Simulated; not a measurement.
# Run report: GeH$_{3}$F, molecular dynamics (part 1 of 2)

System: GeH$_{3}$F.
Method: RKS BHLYP/def2-SVP.

One setting was made poor on purpose. It belongs to a series of runs on one base structure; here: dynamics from the start.

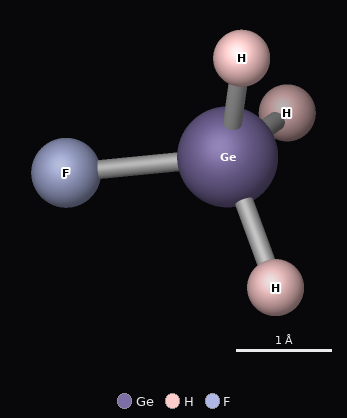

The input geometry (ball-and-stick view, seen at a tilt). Sticks mark near contacts.

The input
```yaml
crystal:
  periodic: [false, false, false]
  atoms:
    - { symbol: Ge, position_ang: [0.02855, 0.048903, 0.020265] }
    - { symbol: H, position_ang: [-0.010468, -0.018323, 1.544544] }
    - { symbol: H, position_ang: [1.45278, -0.018388, -0.524277] }
    - { symbol: H, position_ang: [-0.741733, 1.248617, -0.52455] }
    - { symbol: F, position_ang: [-0.788829, -1.366909, -0.557782] }
basis:
  gaussian: { orbitals: def2-SVP }
hamiltonian:
  xc: { name: BHLYP }
md:
  timestep: 2.0
  n_steps: 40
  ensemble: nvt_nose_hoover
  temperature: 700.0
  initial_velocities: maxwell_boltzmann
  seed: 165141
  nose_hoover: { tau: 100.0, chain_length: 3 }
```

Run on 1 thread of Arm Neoverse V2, 24 GiB of memory available, shared host.

Launch command:
```bash
dft run input.yaml --threads 1 --pin off --max-ram 2048MiB --backend cpu --events-out ev --progress --plain --runs-dir out
```

The program's output
```
Engine: dft, aarch64-unknown-linux-gnu
Functional definition: BHLYP
  parameter a = 0.5
  exchange = (1 - a)*b88_x + a*exact_x
  correlation = lyp_c
648 factors; integrals over basis functions are off by at most 2.6e-4 eV
mean field evaluation 1: about -59272.1784 eV, gradient 3.1e1 eV
mean field evaluation 2: about -59271.4775 eV, gradient 3.8e1 eV
mean field evaluation 4: about -59273.6013 eV, gradient 6.2e-1 eV
mean field evaluation 8: about -59273.6148 eV, gradient 3.6e-3 eV
mean field -59273.61479843 eV, -2178.2651667433 hartree, gradient 6.6e-5 eV, S^2 0.000000; 0 other end points of the search recorded, 0 dependent functions left out
the calculation of the forces begins
reference -59273.61493243 eV, -2178.2651716675 hartree; 22, 22 occupied and 39, 39 virtual orbitals, 648 factors
md step     0: t =     0.00 fs  T =   700.0 K  F+E_penalty+E_count = -59273.61479843 eV  E_kin = 0.271446 eV  conserved = -59273.34335243 eV  (22 SCF iters)
these checks for a lower state are left out or cut short: starts, cluster_reference, orbital_swaps, neighbouring_geometries, increment
648 factors; integrals over basis functions are off by at most 2.8e-4 eV
mean field evaluation 16: about -59273.5197 eV, gradient 4.5e-5 eV
mean field -59273.51966157 eV, -2178.2616705281 hartree, gradient 1.4e-5 eV, S^2 0.000000; 0 other end points of the search recorded, 0 dependent functions left out
[... from here on the field's lines of each further geometry are left out, up to the last ...]
md step     1: t =     2.00 fs  T =   491.2 K  F+E_penalty+E_count = -59273.51966157 eV  E_kin = 0.190493 eV  conserved = -59273.32917457 eV  (28 SCF iters)
md step     2: t =     4.00 fs  T =   270.0 K  F+E_penalty+E_count = -59273.42375369 eV  E_kin = 0.104688 eV  conserved = -59273.31910731 eV  (30 SCF iters)
md step     3: t =     6.00 fs  T =   340.0 K  F+E_penalty+E_count = -59273.46429862 eV  E_kin = 0.131858 eV  conserved = -59273.33256918 eV  (29 SCF iters)
md step     4: t =     8.00 fs  T =   325.1 K  F+E_penalty+E_count = -59273.46302193 eV  E_kin = 0.126058 eV  conserved = -59273.33724014 eV  (28 SCF iters)
md step     5: t =    10.00 fs  T =    91.9 K  F+E_penalty+E_count = -59273.35702943 eV  E_kin = 0.035638 eV  conserved = -59273.32179063 eV  (29 SCF iters)
md step     6: t =    12.00 fs  T =   113.9 K  F+E_penalty+E_count = -59273.36308742 eV  E_kin = 0.044185 eV  conserved = -59273.31939305 eV  (29 SCF iters)
md step     7: t =    14.00 fs  T =   416.0 K  F+E_penalty+E_count = -59273.50123364 eV  E_kin = 0.161324 eV  conserved = -59273.34070628 eV  (29 SCF iters)
md step     8: t =    16.00 fs  T =   422.8 K  F+E_penalty+E_count = -59273.49631902 eV  E_kin = 0.163957 eV  conserved = -59273.33369212 eV  (28 SCF iters)
md step     9: t =    18.00 fs  T =   293.8 K  F+E_penalty+E_count = -59273.43118450 eV  E_kin = 0.113929 eV  conserved = -59273.31908681 eV  (29 SCF iters)
md step    10: t =    20.00 fs  T =   437.5 K  F+E_penalty+E_count = -59273.49727260 eV  E_kin = 0.169673 eV  conserved = -59273.33001118 eV  (29 SCF iters)
md step    11: t =    22.00 fs  T =   567.4 K  F+E_penalty+E_count = -59273.55577980 eV  E_kin = 0.220041 eV  conserved = -59273.33900633 eV  (28 SCF iters)
md step    12: t =    24.00 fs  T =   381.2 K  F+E_penalty+E_count = -59273.47303690 eV  E_kin = 0.147803 eV  conserved = -59273.32934546 eV  (29 SCF iters)
md step    13: t =    26.00 fs  T =   216.3 K  F+E_penalty+E_count = -59273.39598190 eV  E_kin = 0.083875 eV  conserved = -59273.31679218 eV  (29 SCF iters)
md step    14: t =    28.00 fs  T =   376.0 K  F+E_penalty+E_count = -59273.47547386 eV  E_kin = 0.145795 eV  conserved = -59273.33500076 eV  (29 SCF iters)
md step    15: t =    30.00 fs  T =   399.6 K  F+E_penalty+E_count = -59273.48533818 eV  E_kin = 0.154939 eV  conserved = -59273.33661456 eV  (24 SCF iters)
md step    16: t =    32.00 fs  T =   215.5 K  F+E_penalty+E_count = -59273.39586109 eV  E_kin = 0.083585 eV  conserved = -59273.31924445 eV  (29 SCF iters)
md step    17: t =    34.00 fs  T =   292.6 K  F+E_penalty+E_count = -59273.43029726 eV  E_kin = 0.113463 eV  conserved = -59273.32448436 eV  (30 SCF iters)
md step    18: t =    36.00 fs  T =   517.1 K  F+E_penalty+E_count = -59273.52890741 eV  E_kin = 0.200523 eV  conserved = -59273.33719975 eV  (28 SCF iters)
md step    19: t =    38.00 fs  T =   466.2 K  F+E_penalty+E_count = -59273.50505602 eV  E_kin = 0.180773 eV  conserved = -59273.33456376 eV  (28 SCF iters)
md step    20: t =    40.00 fs  T =   261.7 K  F+E_penalty+E_count = -59273.40789665 eV  E_kin = 0.101472 eV  conserved = -59273.31783644 eV  (29 SCF iters)
md step    21: t =    42.00 fs  T =   339.3 K  F+E_penalty+E_count = -59273.44821902 eV  E_kin = 0.131562 eV  conserved = -59273.32906725 eV  (29 SCF iters)
md step    22: t =    44.00 fs  T =   416.0 K  F+E_penalty+E_count = -59273.48683399 eV  E_kin = 0.161304 eV  conserved = -59273.33926588 eV  (29 SCF iters)
md step    23: t =    46.00 fs  T =   215.2 K  F+E_penalty+E_count = -59273.38979937 eV  E_kin = 0.083459 eV  conserved = -59273.32123188 eV  (29 SCF iters)
md step    24: t =    48.00 fs  T =   211.9 K  F+E_penalty+E_count = -59273.38622248 eV  E_kin = 0.082171 eV  conserved = -59273.31977814 eV  (30 SCF iters)
md step    25: t =    50.00 fs  T =   485.5 K  F+E_penalty+E_count = -59273.50527130 eV  E_kin = 0.188250 eV  conserved = -59273.33419842 eV  (29 SCF iters)
md step    26: t =    52.00 fs  T =   578.4 K  F+E_penalty+E_count = -59273.54105306 eV  E_kin = 0.224308 eV  conserved = -59273.33620261 eV  (28 SCF iters)
md step    27: t =    54.00 fs  T =   432.8 K  F+E_penalty+E_count = -59273.46738419 eV  E_kin = 0.167851 eV  conserved = -59273.32121131 eV  (28 SCF iters)
md step    28: t =    56.00 fs  T =   463.1 K  F+E_penalty+E_count = -59273.48093993 eV  E_kin = 0.179563 eV  conserved = -59273.32508994 eV  (29 SCF iters)
md step    29: t =    58.00 fs  T =   545.9 K  F+E_penalty+E_count = -59273.52646058 eV  E_kin = 0.211698 eV  conserved = -59273.34083981 eV  (29 SCF iters)
md step    30: t =    60.00 fs  T =   277.7 K  F+E_penalty+E_count = -59273.40500608 eV  E_kin = 0.107670 eV  conserved = -59273.32539429 eV  (29 SCF iters)
md step    31: t =    62.00 fs  T =    71.1 K  F+E_penalty+E_count = -59273.31394309 eV  E_kin = 0.027571 eV  conserved = -59273.31530516 eV  (30 SCF iters)
md step    32: t =    64.00 fs  T =   240.6 K  F+E_penalty+E_count = -59273.39274977 eV  E_kin = 0.093305 eV  conserved = -59273.32921765 eV  (24 SCF iters)
md step    33: t =    66.00 fs  T =   387.5 K  F+E_penalty+E_count = -59273.45404042 eV  E_kin = 0.150268 eV  conserved = -59273.33531213 eV  (28 SCF iters)
md step    34: t =    68.00 fs  T =   313.0 K  F+E_penalty+E_count = -59273.40951917 eV  E_kin = 0.121362 eV  conserved = -59273.32173507 eV  (29 SCF iters)
md step    35: t =    70.00 fs  T =   424.9 K  F+E_penalty+E_count = -59273.44796642 eV  E_kin = 0.164779 eV  conserved = -59273.31899749 eV  (29 SCF iters)
md step    36: t =    72.00 fs  T =   738.7 K  F+E_penalty+E_count = -59273.58840506 eV  E_kin = 0.286436 eV  conserved = -59273.34139546 eV  (28 SCF iters)
md step    37: t =    74.00 fs  T =   652.3 K  F+E_penalty+E_count = -59273.54299435 eV  E_kin = 0.252932 eV  conserved = -59273.33385706 eV  (29 SCF iters)
md step    38: t =    76.00 fs  T =   348.8 K  F+E_penalty+E_count = -59273.40329586 eV  E_kin = 0.135249 eV  conserved = -59273.31503023 eV  (29 SCF iters)
md step    39: t =    78.00 fs  T =   362.2 K  F+E_penalty+E_count = -59273.41654758 eV  E_kin = 0.140460 eV  conserved = -59273.32540933 eV  (29 SCF iters)
the calculation of the forces begins
reference -59273.45664248 eV, -2178.2593546192 hartree; 22, 22 occupied and 39, 39 virtual orbitals, 648 factors
648 factors; integrals over basis functions are off by at most 2.8e-4 eV
mean field -59273.45650628 eV, -2178.2593496139 hartree, gradient 1.2e-5 eV, S^2 0.000000; 1 other end points of the search recorded, 0 dependent functions left out
the calculation of the forces begins
reference -59273.45664248 eV, -2178.2593546192 hartree; 22, 22 occupied and 39, 39 virtual orbitals, 648 factors
md step    40: t =    80.00 fs  T =   444.6 K  F+E_penalty+E_count = -59273.45650628 eV  E_kin = 0.172418 eV  conserved = -59273.33614802 eV  (23 SCF iters)
```

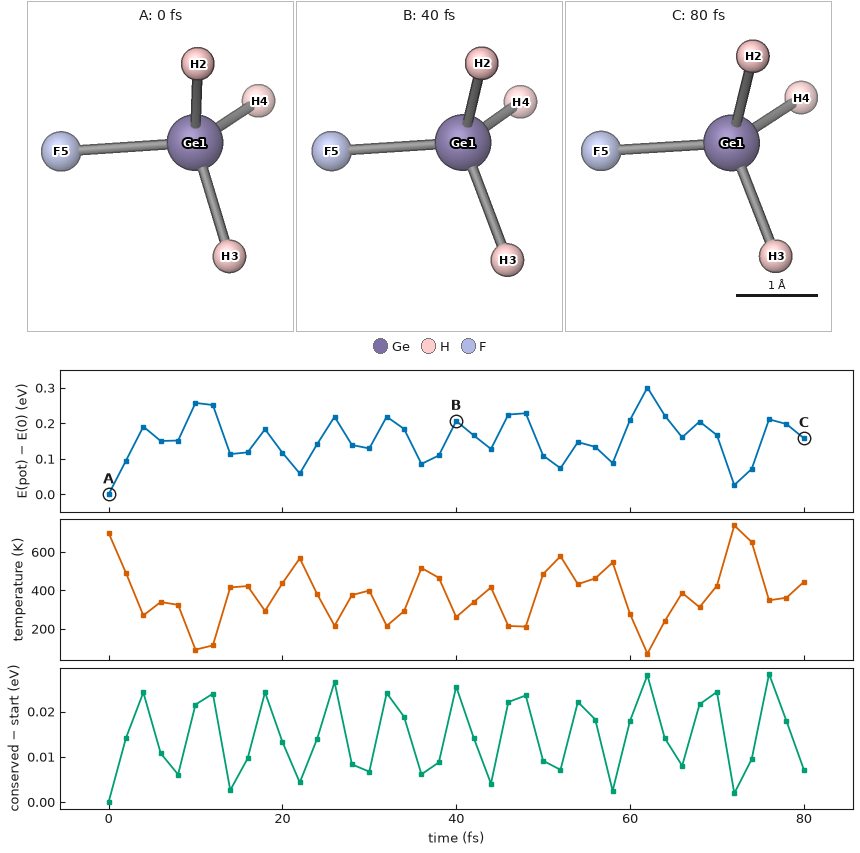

Frames of the molecular dynamics (ball-and-stick, seen at a tilt) above the curves, on which the letters mark them. The trajectory kept here has 41 frames over 80 fs. The temperature starts at 700 K, ranges from 71 to 739 K and averages 391 K over the second half. The potential energy ends 0.158 eV above its first value. The conserved quantity stays within 0.028 eV. After an unweighted best fit of the last frame on the first, the root-mean-square displacement is 0.09 Å.

```
Total energy: -59273.45664248 eV, -2178.2593546192 hartree
Atom 0 at     0.026995     0.035628     0.019046 Å, force     0.603930     2.444706     0.489292 eV/Å
Atom 1 at    -0.040570     0.222811     1.555450 Å, force     0.111725    -0.664156    -0.254044 eV/Å
Atom 2 at     1.473525     0.099102    -0.538797 Å, force    -0.412791    -0.352776     0.171798 eV/Å
Atom 3 at    -0.740044     1.304171    -0.457184 Å, force     0.097923    -0.490169    -0.216889 eV/Å
Atom 4 at    -0.782478    -1.338135    -0.556504 Å, force    -0.400787    -0.937605    -0.190158 eV/Å
Dipole moment:     0.214788     0.241811     0.138620 e Å
```

Trajectory as extended XYZ (Å, eV, eV/Å), 36 of the 41 frames kept, from step=0 to step=40
```
5
Properties=species:S:1:pos:R:3:forces:R:3 step=0 time_fs=0.0 energy=-59273.61480 temperature=700.0
Ge    0.0286    0.0489    0.0203    0.0007   0.0013   0.0006
H    -0.0105   -0.0183    1.5445   -0.0001  -0.0003   0.0026
H     1.4528   -0.0184   -0.5243    0.0023  -0.0002  -0.0010
H    -0.7417    1.2486   -0.5246   -0.0014   0.0020  -0.0011
F    -0.7888   -1.3669   -0.5578   -0.0016  -0.0028  -0.0012
5
Properties=species:S:1:pos:R:3:forces:R:3 step=1 time_fs=2.0 energy=-59273.51966 temperature=491.2
Ge    0.0304    0.0497    0.0190   -1.6553   0.6104   1.0357
H    -0.0397    0.0048    1.5960    0.0757  -0.0687  -0.8562
H     1.4021    0.0000   -0.5032    1.0955  -0.1127  -0.4209
H    -0.7324    1.3423   -0.4810    0.3317  -0.8305   0.1540
F    -0.7923   -1.3771   -0.5592    0.1524   0.4014   0.0874
5
Properties=species:S:1:pos:R:3:forces:R:3 step=2 time_fs=4.0 energy=-59273.42375 temperature=270.0
Ge    0.0315    0.0508    0.0183   -2.1734   0.7979   1.4004
H    -0.0660    0.0252    1.6146    0.1556  -0.1641  -1.1281
H     1.3933    0.0142   -0.4982    1.3350  -0.1714  -0.5155
H    -0.7104    1.4042   -0.4315    0.3932  -1.1973   0.0866
F    -0.7955   -1.3865   -0.5604    0.2896   0.7350   0.1567
5
Properties=species:S:1:pos:R:3:forces:R:3 step=3 time_fs=6.0 energy=-59273.46430 temperature=340.0
Ge    0.0313    0.0523    0.0184   -1.1931   0.4989   0.8965
H    -0.0864    0.0394    1.5901    0.2109  -0.2700  -0.7798
H     1.4356    0.0217   -0.5130    0.3853  -0.1817  -0.1573
H    -0.6733    1.4202   -0.3787    0.2004  -1.0371  -0.1585
F    -0.7981   -1.3944   -0.5614    0.3964   0.9900   0.1991
5
Properties=species:S:1:pos:R:3:forces:R:3 step=5 time_fs=10.0 energy=-59273.35703 temperature=91.9
Ge    0.0299    0.0558    0.0194    1.1726  -1.2971  -0.9395
H    -0.1028    0.0331    1.4868    0.1743  -0.4214   1.1751
H     1.5250    0.0163   -0.5456   -1.1226  -0.1508   0.4204
H    -0.5921    1.3598   -0.3050   -0.7101   0.6132  -0.8599
F    -0.8008   -1.4037   -0.5619    0.4857   1.2562   0.2039
5
Properties=species:S:1:pos:R:3:forces:R:3 step=6 time_fs=12.0 energy=-59273.36309 temperature=113.9
Ge    0.0298    0.0568    0.0194    1.1919  -1.6849  -0.8918
H    -0.1002    0.0067    1.4829    0.1587  -0.3680   1.2425
H     1.5143    0.0046   -0.5412   -0.9725  -0.1241   0.3673
H    -0.5828    1.3466   -0.3111   -0.8513   0.9075  -0.8993
F    -0.8007   -1.4047   -0.5616    0.4731   1.2694   0.1814
5
Properties=species:S:1:pos:R:3:forces:R:3 step=7 time_fs=14.0 energy=-59273.50123 temperature=416.0
Ge    0.0304    0.0568    0.0189    0.0734  -1.1099   0.0558
H    -0.0915   -0.0337    1.5265    0.1736  -0.1668   0.2522
H     1.4664   -0.0120   -0.5228   -0.2075  -0.1016   0.0790
H    -0.6061    1.3681   -0.3516   -0.4666   0.1701  -0.5401
F    -0.7996   -1.4031   -0.5609    0.4271   1.2083   0.1531
5
Properties=species:S:1:pos:R:3:forces:R:3 step=8 time_fs=16.0 energy=-59273.49632 temperature=422.8
Ge    0.0311    0.0563    0.0185   -1.4635  -0.3730   1.0109
H    -0.0762   -0.0807    1.5800    0.1555   0.0951  -0.7213
H     1.4104   -0.0324   -0.5014    0.9173  -0.0920  -0.3450
H    -0.6473    1.3962   -0.4129    0.0435  -0.7063  -0.0609
F    -0.7977   -1.3990   -0.5599    0.3473   1.0762   0.1163
5
Properties=species:S:1:pos:R:3:forces:R:3 step=9 time_fs=18.0 energy=-59273.43119 temperature=293.8
Ge    0.0309    0.0556    0.0185   -2.0998  -0.0273   1.2905
H    -0.0548   -0.1240    1.6058    0.0987   0.3085  -1.1218
H     1.3894   -0.0564   -0.4931    1.3914  -0.0484  -0.5235
H    -0.6870    1.3973   -0.4766    0.3717  -1.1073   0.2909
F    -0.7950   -1.3928   -0.5586    0.2380   0.8745   0.0640
```

Run time: the BHLYP/def2-SVP dynamics run behind this (5 atoms in its input) needed 52 s (wall time) on one thread of Arm Neoverse V2. The machine was shared, and the program was a development build.
